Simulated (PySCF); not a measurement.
C₅H₁₃BN₂Si (SMILES CN[SiH2][C@H](C#N)B(C)C)

The calculation's input:

```
{"job": {"xc": "CAM-B3LYP", "basis": "6-31G*", "kind": "nmr", "pop": true}, "charge": 0, "multiplicity": 1}
C      3.718354     0.014683    -0.229153
N      2.411345    -0.172404     0.355368
Si     0.958070     0.148407    -0.490126
C     -0.409491    -0.177633     0.831149
C     -0.211859    -1.498407     1.317661
N     -0.042910    -2.565281     1.704904
B     -1.782614     0.075929     0.124446
C     -2.390700     1.530760     0.149569
C     -2.513482    -1.083010    -0.653211
H      4.454871     0.206625     0.552335
H      4.043489    -0.854629    -0.808460
H      3.682046     0.872533    -0.895969
H      2.411637    -0.917813     1.038329
H      0.689573    -0.657086    -1.692626
H      0.965329     1.569942    -0.848248
H     -0.215319     0.520139     1.649453
H     -1.644487     2.310004     0.292765
H     -2.961173     1.768408    -0.745946
H     -3.089432     1.612558     0.983705
H     -3.598179    -1.013814    -0.594199
H     -2.221064    -2.079759    -0.329349
H     -2.264416    -1.009748    -1.713244
```

Command:

```sh
OMP_NUM_THREADS=1 python ens_run.py task.json out
```

Geometry: GFN2-xTB.

Method: CAM-B3LYP/6-31G*, SCF density, gas phase, non-relativistic (PySCF 2.14.0).

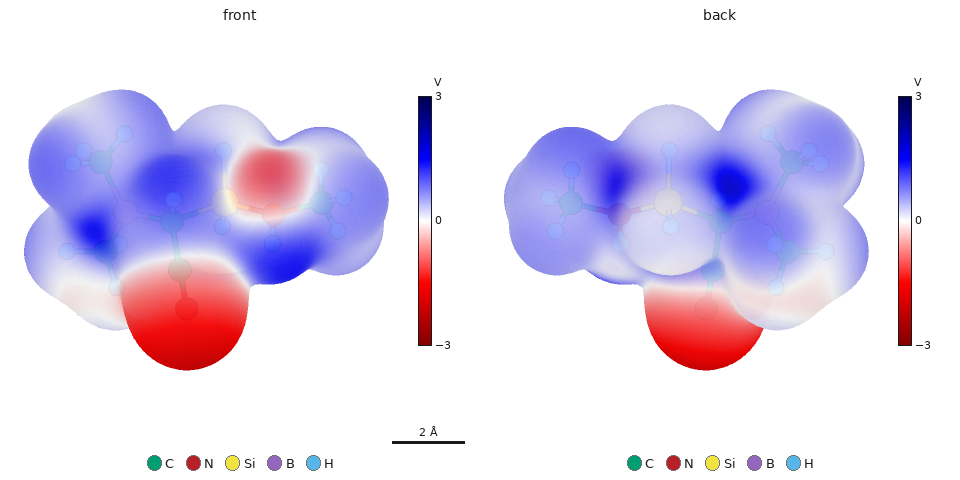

Figure 1. The electrostatic potential painted on the density surface at 0.002 e/bohr³, seen from the front and from behind; red is negative and blue positive.

### Describe the electrostatic potential map.

The most negative region (about −2.0 V) lies over N6, the most positive (about +1.6 V) over Si3, B7 and H13. N6 is a likely acceptor of a hydrogen bond.

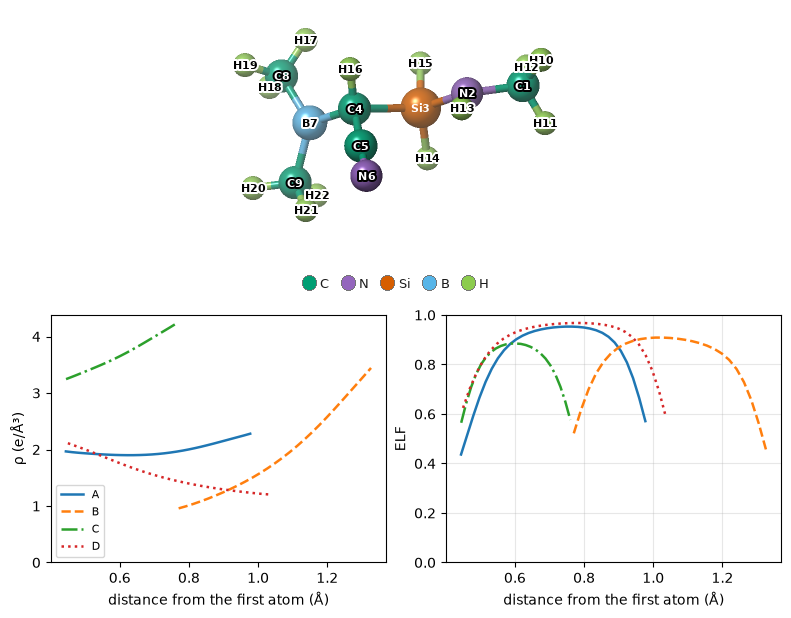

Figure 2. Electron density and ELF along straight lines between neighbouring atoms. The curves leave out the atomic cores. The structure is drawn too.

### Which curve belongs to which contact (C–B, C–C, C–N and Si–N)? The first atom named is at distance zero.

Curve A: C–C (1.42 Å): the density is about 1.9 e/Å³ at the midpoint; the ELF peaks at about 0.95 between the atoms; localised, covalent bonding. Curve B: Si–N (1.71 Å): ρ is about 1.1 e/Å³ halfway; the ELF peaks at about 0.90 between the atoms, as expected for a polar covalent bond. Curve C: C–N (1.15 Å): ρ is about 3.6 e/Å³ halfway; the ELF peaks at about 0.90 between the atoms (a multiple bond). Curve D: C–B (1.56 Å): ρ at the midpoint is about 1.4 e/Å³; the ELF peaks at about 0.95 between the atoms; a shared electron pair.

The CAM-B3LYP/6-31G* NMR shielding run behind this (22 atoms in its input) needed 47 s of wall time on one thread of Arm Neoverse V1, with a peak memory of 0.84 GiB. The host was shared with other jobs, which can slow a run.
